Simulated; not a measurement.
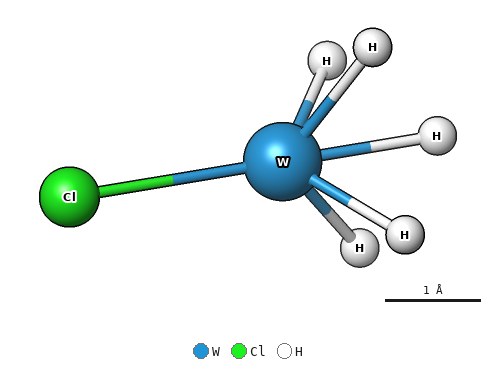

Fig. 1: The structure as given in the input (ball-and-stick view, seen at a tilt). Sticks mark near contacts.

# WH5Cl: molecular dynamics (part 1 of 2)

- system: WH5Cl
- method: RKS revPBE-D4/def2-SVP

One setting was made poor on purpose. It belongs to a series of runs on one base structure; here: dynamics from the start.

## Input
```yaml
crystal:
  periodic: [false, false, false]
  atoms:
    - { symbol: W, position_ang: [0.0, 0.0, 0.529817] }
    - { symbol: Cl, position_ang: [0.0, 0.0, 2.87671] }
    - { symbol: H, position_ang: [1.416397, 0.0, -0.390604] }
    - { symbol: H, position_ang: [0.0, 1.416397, -0.390604] }
    - { symbol: H, position_ang: [-1.416397, 0.0, -0.390604] }
    - { symbol: H, position_ang: [0.0, -1.416397, -0.390604] }
    - { symbol: H, position_ang: [0.0, 0.0, -1.174112] }
basis:
  gaussian: { orbitals: def2-SVP }
hamiltonian:
  xc: revpbe
  dispersion: d4
md:
  timestep: 2.0
  n_steps: 40
  ensemble: nvt_langevin
  temperature: 500.0
  initial_velocities: maxwell_boltzmann
  seed: 189502
  friction: 0.01
```

Command:
```bash
dft run input.yaml --threads 1 --pin off --max-ram 2048MiB --backend cpu --events-out ev --progress --plain --runs-dir out
```

## The program's output
```
Engine: dft, aarch64-unknown-linux-gnu
Functional definition: revPBE
  parameter kappa = 1.245
  parameter beta = 0.06672455060314922
  exchange = pbe_x(kappa = kappa, mu = beta*pi^2/3)
  correlation = pbe_c(beta = beta)
792 factors; their error is unknown
mean field evaluation 1: about -14421.4938 eV, gradient 2.9e1 eV
mean field evaluation 2: about -14402.3452 eV, gradient 7.6e1 eV
mean field evaluation 4: about -14423.7012 eV, gradient 5.9e0 eV
mean field evaluation 8: about -14423.7937 eV, gradient 2.1e-1 eV
mean field evaluation 16: about -14423.7432 eV, gradient 9.9e-5 eV
mean field evaluation 32: about -14423.7432 eV, gradient 1.9e-5 eV
mean field -14423.74322071 eV, -530.0627865968 hartree, gradient 1.9e-5 eV, S^2 0.000000; 3 other end points of the search recorded, 0 dependent functions left out
the calculation of the forces begins
reference -14423.74329113 eV, -530.0627891848 hartree; 18, 18 occupied and 57, 57 virtual orbitals, 792 factors
md step     0: t =     0.00 fs  T =   428.6 K  F+E_penalty+E_count = -14424.13707872 eV  E_kin = 0.387780 eV  (77 SCF iters)
these checks for a lower state are left out or cut short: starts, cluster_reference, orbital_swaps, neighbouring_geometries, increment
792 factors; their error is unknown
mean field -14423.65283582 eV, -530.0594650135 hartree, gradient 1.7e-5 eV, S^2 0.000000; 0 other end points of the search recorded, 0 dependent functions left out
[... from here on the field's lines of each further geometry are left out, up to the last ...]
md step     1: t =     2.00 fs  T =   337.4 K  F+E_penalty+E_count = -14424.04349231 eV  E_kin = 0.305325 eV  (36 SCF iters, 41 dispersion substeps)
md step     2: t =     4.00 fs  T =   240.0 K  F+E_penalty+E_count = -14423.91345666 eV  E_kin = 0.217190 eV  (30 SCF iters, 41 dispersion substeps)
md step     3: t =     6.00 fs  T =   178.8 K  F+E_penalty+E_count = -14423.87969593 eV  E_kin = 0.161811 eV  (30 SCF iters, 41 dispersion substeps)
md step     4: t =     8.00 fs  T =   201.5 K  F+E_penalty+E_count = -14423.88967605 eV  E_kin = 0.182342 eV  (30 SCF iters, 41 dispersion substeps)
md step     5: t =    10.00 fs  T =   166.7 K  F+E_penalty+E_count = -14423.85137701 eV  E_kin = 0.150813 eV  (29 SCF iters, 41 dispersion substeps)
md step     6: t =    12.00 fs  T =   140.8 K  F+E_penalty+E_count = -14423.79886103 eV  E_kin = 0.127439 eV  (29 SCF iters, 41 dispersion substeps)
md step     7: t =    14.00 fs  T =   226.7 K  F+E_penalty+E_count = -14423.88011917 eV  E_kin = 0.205119 eV  (30 SCF iters, 41 dispersion substeps)
md step     8: t =    16.00 fs  T =   410.7 K  F+E_penalty+E_count = -14424.00131366 eV  E_kin = 0.371654 eV  (36 SCF iters, 41 dispersion substeps)
md step     9: t =    18.00 fs  T =   436.0 K  F+E_penalty+E_count = -14424.01395560 eV  E_kin = 0.394544 eV  (34 SCF iters, 41 dispersion substeps)
md step    10: t =    20.00 fs  T =   397.1 K  F+E_penalty+E_count = -14423.95453244 eV  E_kin = 0.359328 eV  (36 SCF iters, 41 dispersion substeps)
md step    11: t =    22.00 fs  T =   317.5 K  F+E_penalty+E_count = -14423.91074011 eV  E_kin = 0.287325 eV  (35 SCF iters, 41 dispersion substeps)
md step    12: t =    24.00 fs  T =   311.3 K  F+E_penalty+E_count = -14423.89651563 eV  E_kin = 0.281661 eV  (36 SCF iters, 41 dispersion substeps)
md step    13: t =    26.00 fs  T =   323.6 K  F+E_penalty+E_count = -14423.88975628 eV  E_kin = 0.292805 eV  (36 SCF iters, 41 dispersion substeps)
md step    14: t =    28.00 fs  T =   278.3 K  F+E_penalty+E_count = -14423.83867309 eV  E_kin = 0.251772 eV  (37 SCF iters, 41 dispersion substeps)
md step    15: t =    30.00 fs  T =   277.4 K  F+E_penalty+E_count = -14423.80649381 eV  E_kin = 0.251040 eV  (37 SCF iters, 41 dispersion substeps)
md step    16: t =    32.00 fs  T =   354.3 K  F+E_penalty+E_count = -14423.91662989 eV  E_kin = 0.320544 eV  (37 SCF iters, 41 dispersion substeps)
md step    17: t =    34.00 fs  T =   440.4 K  F+E_penalty+E_count = -14423.99604507 eV  E_kin = 0.398512 eV  (36 SCF iters, 41 dispersion substeps)
md step    18: t =    36.00 fs  T =   436.7 K  F+E_penalty+E_count = -14423.97040797 eV  E_kin = 0.395109 eV  (36 SCF iters, 41 dispersion substeps)
md step    19: t =    38.00 fs  T =   477.2 K  F+E_penalty+E_count = -14423.94068841 eV  E_kin = 0.431814 eV  (36 SCF iters, 41 dispersion substeps)
md step    20: t =    40.00 fs  T =   569.5 K  F+E_penalty+E_count = -14423.96137984 eV  E_kin = 0.515334 eV  (36 SCF iters, 41 dispersion substeps)
md step    21: t =    42.00 fs  T =   540.0 K  F+E_penalty+E_count = -14423.93100023 eV  E_kin = 0.488573 eV  (34 SCF iters, 43 dispersion substeps)
md step    22: t =    44.00 fs  T =   355.8 K  F+E_penalty+E_count = -14423.78503154 eV  E_kin = 0.321963 eV  (36 SCF iters, 43 dispersion substeps)
md step    23: t =    46.00 fs  T =   279.1 K  F+E_penalty+E_count = -14423.67556630 eV  E_kin = 0.252511 eV  (30 SCF iters, 43 dispersion substeps)
md step    24: t =    48.00 fs  T =   374.3 K  F+E_penalty+E_count = -14423.74477946 eV  E_kin = 0.338636 eV  (37 SCF iters, 43 dispersion substeps)
md step    25: t =    50.00 fs  T =   417.9 K  F+E_penalty+E_count = -14423.79250796 eV  E_kin = 0.378160 eV  (36 SCF iters, 43 dispersion substeps)
md step    26: t =    52.00 fs  T =   386.3 K  F+E_penalty+E_count = -14423.82162388 eV  E_kin = 0.349513 eV  (37 SCF iters, 43 dispersion substeps)
md step    27: t =    54.00 fs  T =   527.2 K  F+E_penalty+E_count = -14423.93060257 eV  E_kin = 0.477006 eV  (36 SCF iters, 43 dispersion substeps)
md step    28: t =    56.00 fs  T =   594.3 K  F+E_penalty+E_count = -14424.03639203 eV  E_kin = 0.537750 eV  (35 SCF iters, 43 dispersion substeps)
md step    29: t =    58.00 fs  T =   598.0 K  F+E_penalty+E_count = -14424.01124383 eV  E_kin = 0.541087 eV  (35 SCF iters, 43 dispersion substeps)
md step    30: t =    60.00 fs  T =   513.9 K  F+E_penalty+E_count = -14423.88673441 eV  E_kin = 0.465023 eV  (36 SCF iters, 43 dispersion substeps)
md step    31: t =    62.00 fs  T =   512.8 K  F+E_penalty+E_count = -14423.78499816 eV  E_kin = 0.463992 eV  (35 SCF iters, 43 dispersion substeps)
md step    32: t =    64.00 fs  T =   462.8 K  F+E_penalty+E_count = -14423.80392302 eV  E_kin = 0.418706 eV  (35 SCF iters, 43 dispersion substeps)
md step    33: t =    66.00 fs  T =   440.1 K  F+E_penalty+E_count = -14423.80292835 eV  E_kin = 0.398166 eV  (36 SCF iters, 43 dispersion substeps)
md step    34: t =    68.00 fs  T =   487.3 K  F+E_penalty+E_count = -14423.79946547 eV  E_kin = 0.440959 eV  (38 SCF iters, 43 dispersion substeps)
md step    35: t =    70.00 fs  T =   602.9 K  F+E_penalty+E_count = -14423.85532951 eV  E_kin = 0.545482 eV  (36 SCF iters, 43 dispersion substeps)
md step    36: t =    72.00 fs  T =   606.8 K  F+E_penalty+E_count = -14423.91772241 eV  E_kin = 0.549030 eV  (35 SCF iters, 43 dispersion substeps)
md step    37: t =    74.00 fs  T =   718.3 K  F+E_penalty+E_count = -14423.98146607 eV  E_kin = 0.649907 eV  (35 SCF iters, 43 dispersion substeps)
md step    38: t =    76.00 fs  T =   743.0 K  F+E_penalty+E_count = -14424.03420454 eV  E_kin = 0.672324 eV  (35 SCF iters, 45 dispersion substeps)
md step    39: t =    78.00 fs  T =   707.8 K  F+E_penalty+E_count = -14423.96544841 eV  E_kin = 0.640434 eV  (34 SCF iters, 47 dispersion substeps)
the calculation of the forces begins
reference -14423.60111969 eV, -530.0575644805 hartree; 18, 18 occupied and 57, 57 virtual orbitals, 792 factors
792 factors; their error is unknown
mean field evaluation 352: about -14423.6363 eV, gradient 2.1e0 eV
mean field -14423.60104928 eV, -530.0575618930 hartree, gradient 2.8e-5 eV, S^2 0.000000; 1 other end points of the search recorded, 0 dependent functions left out
the calculation of the forces begins
reference -14423.60111969 eV, -530.0575644805 hartree; 18, 18 occupied and 57, 57 virtual orbitals, 792 factors
md step    40: t =    80.00 fs  T =   757.7 K  F+E_penalty+E_count = -14423.99472409 eV  E_kin = 0.685570 eV  (30 SCF iters, 47 dispersion substeps)
```

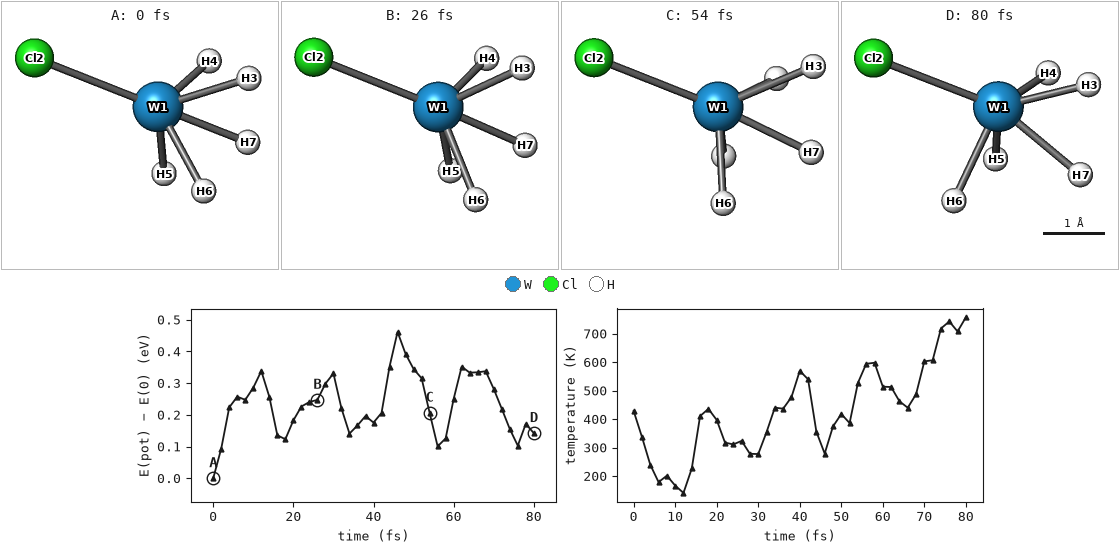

Fig. 2: Frames of the molecular dynamics (ball-and-stick, seen at a tilt) above the curves, on which the letters mark them. The trajectory kept here has 41 frames over 80 fs. The temperature starts at 429 K, ranges from 141 to 758 K and averages 533 K over the second half. The potential energy ends 0.142 eV above its first value. After an unweighted best fit of the last frame on the first, the root-mean-square displacement is 0.55 Å, and H6 has moved furthest (0.91 Å).

```
Total energy: -14423.99479450 eV, -530.0720317630 hartree
Atom 0 at    -0.025369     0.128779     0.372930 Å, force    -2.968504     1.201209     0.011501 eV/Å
Atom 1 at    -0.088161    -0.043070     2.728521 Å, force     0.242842     0.053217    -0.677717 eV/Å
Atom 2 at     1.233301     0.253228    -0.601593 Å, force     1.778775    -0.004007    -0.954271 eV/Å
Atom 3 at    -0.327452     1.622443    -0.588752 Å, force     0.370947    -0.682417     1.067945 eV/Å
Atom 4 at    -1.501889     0.456639    -0.414209 Å, force     0.264679    -0.283562     0.337052 eV/Å
Atom 5 at    -1.227179    -1.098353     0.365410 Å, force     0.634212     0.221580    -0.545993 eV/Å
Atom 6 at     0.112739    -0.608311    -1.217960 Å, force    -0.322950    -0.506020     0.761482 eV/Å
Dipole moment:     0.209293     0.059844     0.065219 e Å
```

## Trajectory as extended XYZ (Å, eV, eV/Å), 41 frames, from step=0 to step=40
```
7
Properties=species:S:1:pos:R:3:forces:R:3 step=0 time_fs=0.0 energy=-14424.13708 temperature=428.6
W     0.0000    0.0000    0.5298    0.0000   0.0000   0.0111
Cl    0.0000    0.0000    2.8767    0.0000   0.0000  -0.0033
H     1.4164    0.0000   -0.3906   -0.0008   0.0000  -0.0014
H     0.0000    1.4164   -0.3906    0.0000  -0.0008  -0.0014
H    -1.4164    0.0000   -0.3906    0.0008   0.0000  -0.0014
H     0.0000   -1.4164   -0.3906    0.0000   0.0008  -0.0014
H     0.0000    0.0000   -1.1741    0.0000   0.0000  -0.0023
7
Properties=species:S:1:pos:R:3:forces:R:3 step=1 time_fs=2.0 energy=-14424.04349 temperature=337.4
W     0.0006   -0.0011    0.5289    0.7248   0.6521  -0.1269
Cl   -0.0040    0.0040    2.8801   -0.0402  -0.0095  -0.0396
H     1.4615   -0.0309   -0.4635   -0.7597   0.0861   0.6812
H    -0.0465    1.4439   -0.3995    0.0783  -0.3882   0.2325
H    -1.4548    0.0560   -0.3719    0.3671  -0.1074   0.0840
H     0.0274   -1.3899   -0.3976   -0.1003  -0.2826  -0.1477
H     0.0887   -0.0064   -1.1329   -0.2701   0.0495  -0.6835
7
Properties=species:S:1:pos:R:3:forces:R:3 step=2 time_fs=4.0 energy=-14423.91346 temperature=240.0
W     0.0008   -0.0020    0.5277    1.0097   0.8582  -0.2124
Cl   -0.0070    0.0080    2.8826   -0.0699  -0.0110  -0.1135
H     1.4756   -0.0653   -0.5141   -0.9918   0.1974   0.9915
H    -0.0850    1.4476   -0.4024    0.1642  -0.4698   0.2860
H    -1.4789    0.1126   -0.3516    0.5561  -0.1961   0.0593
H     0.0442   -1.3699   -0.4108   -0.1823  -0.4684  -0.2231
H     0.1765   -0.0102   -1.1284   -0.4860   0.0895  -0.7879
7
Properties=species:S:1:pos:R:3:forces:R:3 step=3 time_fs=6.0 energy=-14423.87970 temperature=178.8
W     0.0001   -0.0026    0.5267    1.2077   0.5338  -0.1308
Cl   -0.0097    0.0131    2.8847   -0.0908  -0.0024  -0.1994
H     1.4584   -0.0966   -0.5193   -0.8366   0.2939   0.9382
H    -0.1081    1.4269   -0.3973    0.2143  -0.2433   0.1547
H    -1.4748    0.1616   -0.3238    0.4088  -0.2240  -0.1464
H     0.0454   -1.3643   -0.4259   -0.2454  -0.4676  -0.1862
H     0.2518   -0.0132   -1.1504   -0.6580   0.1095  -0.4300
7
Properties=species:S:1:pos:R:3:forces:R:3 step=4 time_fs=8.0 energy=-14423.88968 temperature=201.5
W    -0.0011   -0.0023    0.5253    1.2317  -0.2823   0.1994
Cl   -0.0122    0.0191    2.8868   -0.0946   0.0156  -0.2810
H     1.4191   -0.1250   -0.4801   -0.3167   0.3405   0.5643
H    -0.1125    1.3950   -0.3866    0.2294   0.2051  -0.1151
H    -1.4530    0.1984   -0.2956    0.0286  -0.1860  -0.4545
H     0.0373   -1.3752   -0.4474   -0.2795  -0.2157   0.0084
H     0.2985   -0.0178   -1.1857   -0.7989   0.1228   0.0785
7
Properties=species:S:1:pos:R:3:forces:R:3 step=5 time_fs=10.0 energy=-14423.85138 temperature=166.7
W    -0.0018   -0.0014    0.5232    0.6108  -1.0271   0.6897
Cl   -0.0141    0.0247    2.8882   -0.0810   0.0285  -0.3387
H     1.3707   -0.1501   -0.4133    0.6173   0.2710  -0.0803
H    -0.1013    1.3730   -0.3826    0.2389   0.5718  -0.3216
H    -1.4350    0.2160   -0.2874   -0.2299  -0.1426  -0.6593
H     0.0159   -1.3963   -0.4744   -0.2603   0.1794   0.2766
H     0.3201   -0.0160   -1.2134   -0.8956   0.1190   0.4337
7
Properties=species:S:1:pos:R:3:forces:R:3 step=6 time_fs=12.0 energy=-14423.79886 temperature=140.8
W    -0.0023    0.0001    0.5211   -0.5454  -1.1540   0.9571
Cl   -0.0154    0.0306    2.8892   -0.0590   0.0278  -0.3727
H     1.3422   -0.1626   -0.3484    1.5449   0.1173  -0.6981
H    -0.0835    1.3745   -0.3937    0.2604   0.5320  -0.2557
H    -1.4374    0.2236   -0.2986   -0.1155  -0.1480  -0.6203
H    -0.0179   -1.4160   -0.5009   -0.1871   0.5438   0.5018
H     0.3168    0.0001   -1.2162   -0.8982   0.0812   0.4878
7
Properties=species:S:1:pos:R:3:forces:R:3 step=7 time_fs=14.0 energy=-14423.88012 temperature=226.7
W    -0.0033    0.0017    0.5191   -0.9076  -0.7181   0.4407
Cl   -0.0171    0.0361    2.8897   -0.0453   0.0133  -0.3940
H     1.3724   -0.1642   -0.3188    1.3074   0.0872  -0.6029
H    -0.0641    1.4005   -0.4193    0.2630   0.0756   0.0823
H    -1.4546    0.2286   -0.3262    0.2471  -0.1901  -0.3651
H    -0.0535   -1.4225   -0.5158   -0.1211   0.7247   0.5901
H     0.2791    0.0304   -1.1959   -0.7435   0.0074   0.2488
7
Properties=species:S:1:pos:R:3:forces:R:3 step=8 time_fs=16.0 energy=-14424.00131 temperature=410.7
W    -0.0044    0.0029    0.5162   -0.3703  -0.0570  -0.0718
Cl   -0.0197    0.0411    2.8902   -0.0437  -0.0096  -0.4034
H     1.4531   -0.1505   -0.3117    0.2061   0.1464  -0.0731
H    -0.0449    1.4324   -0.4458    0.2076  -0.3946   0.4223
H    -1.4644    0.2176   -0.3667    0.5249  -0.2066  -0.0694
H    -0.0947   -1.4081   -0.5040   -0.0786   0.6063   0.4440
H     0.2046    0.0669   -1.1635   -0.4461  -0.0849  -0.2486
7
Properties=species:S:1:pos:R:3:forces:R:3 step=9 time_fs=18.0 energy=-14424.01396 temperature=436.0
W    -0.0049    0.0046    0.5119    0.3016   0.5217   0.1329
Cl   -0.0222    0.0458    2.8901   -0.0484  -0.0287  -0.4067
H     1.5446   -0.1249   -0.3059   -0.7677   0.1606   0.2866
H    -0.0210    1.4452   -0.4540    0.1064  -0.5226   0.5221
H    -1.4562    0.1892   -0.4083    0.5865  -0.1628   0.1546
H    -0.1401   -1.3800   -0.4695   -0.0709   0.2016   0.0841
H     0.1110    0.0987   -1.1384   -0.1075  -0.1698  -0.7735
7
Properties=species:S:1:pos:R:3:forces:R:3 step=10 time_fs=20.0 energy=-14423.95453 temperature=397.1
W    -0.0042    0.0071    0.5080    0.9461   0.8909   0.5226
Cl   -0.0245    0.0478    2.8876   -0.0583  -0.0397  -0.4117
H     1.6190   -0.1026   -0.2995   -1.3592   0.1346   0.4188
H     0.0075    1.4393   -0.4394   -0.0080  -0.3277   0.3849
H    -1.4264    0.1541   -0.4437    0.4023  -0.0683   0.2576
H    -0.1879   -1.3494   -0.4300   -0.1140  -0.3442  -0.3467
H     0.0139    0.1235   -1.1422    0.1911  -0.2457  -0.8255
7
Properties=species:S:1:pos:R:3:forces:R:3 step=11 time_fs=22.0 energy=-14423.91074 temperature=317.5
W    -0.0033    0.0097    0.5049    1.4575   0.7601   0.6933
Cl   -0.0262    0.0483    2.8833   -0.0645  -0.0363  -0.4370
H     1.6505   -0.0763   -0.2814   -1.5126   0.0807   0.3586
H     0.0411    1.4216   -0.4114   -0.1130   0.0986   0.0778
H    -1.3749    0.1160   -0.4681   -0.0689   0.0835   0.1239
H    -0.2383   -1.3273   -0.4099   -0.1448  -0.7067  -0.5631
H    -0.0702    0.1318   -1.1820    0.4464  -0.2798  -0.2535
7
Properties=species:S:1:pos:R:3:forces:R:3 step=12 time_fs=24.0 energy=-14423.89652 temperature=311.3
W    -0.0027    0.0124    0.5024    1.5804   0.0204   0.9773
Cl   -0.0266    0.0498    2.8778   -0.0618  -0.0143  -0.4329
H     1.6257   -0.0440   -0.2414   -1.1901   0.0126   0.0881
H     0.0778    1.4059   -0.3821   -0.1871   0.5575  -0.2602
H    -1.3184    0.0810   -0.4787   -0.7147   0.2716  -0.2594
H    -0.2950   -1.3246   -0.4139   -0.0712  -0.6181  -0.3984
H    -0.1241    0.1159   -1.2263    0.6446  -0.2298   0.2855
```

Cost: the revPBE-D4/def2-SVP dynamics run behind this (7 atoms in its input) took 94 s (wall time) on one thread of Arm Neoverse V2, with a peak memory of 0.13 GiB. The host was shared, so the time is rough. The program was a development build.
